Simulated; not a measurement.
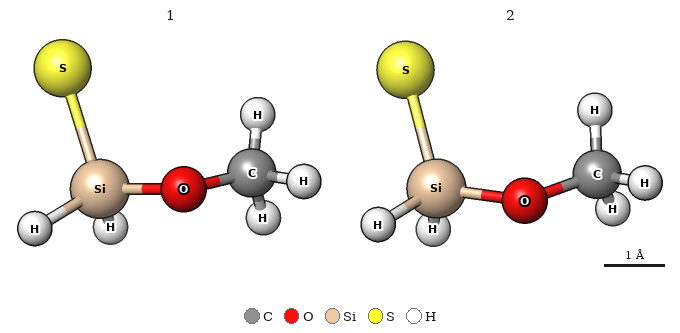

Two geometries of CH$_{5}$OSSi (multiplicity 2) (coarse preliminary run), drawn at one scale. One is the start of a relaxation, the other its converged end. The picture is a ball-and-stick view, seen face on.

Theory: UKS PBE-D4/def2-SVP. Settings: force threshold 0.03 eV/Å; at most 200 steps.

### Which one is relaxed?

Structure 2 is the relaxed one. The start comes from a force field. The largest move after the best rigid fit is that of an H atom, 0.30 Å. By element the largest moves are H 0.30 Å, O 0.21 Å, S 0.21 Å, C 0.10 Å, Si 0.07 Å. Near-neighbour distances that change, for instance: H–Si 1.419 → 1.516 Å, C–O 1.367 → 1.418 Å, C–H 1.065 → 1.114 Å, H–Si 1.541 → 1.499 Å. Among the angles between lasting bonds that change: S–Si–H 110.8° → 101.8°, O–Si–S 108.6° → 116.0°, C–O–Si 116.8° → 123.4°. After 6 accepted moves (7 points after the start) the energy has fallen by 7.52 kcal/mol. Largest force component: 2.8 eV/Å at the start, 0.027 eV/Å at the end. The line search rejected the trial step at point 5 of the run, counted from 0.

A run of the calculation behind this (9 atoms in its input) took 17 s of wall time on 4 threads of Arm Neoverse V1. Command: `dft run in.yaml --threads 4 --pin off --events-out ev --progress --plain --max-ram 10444MiB`. The host was shared, and the program was a development build.
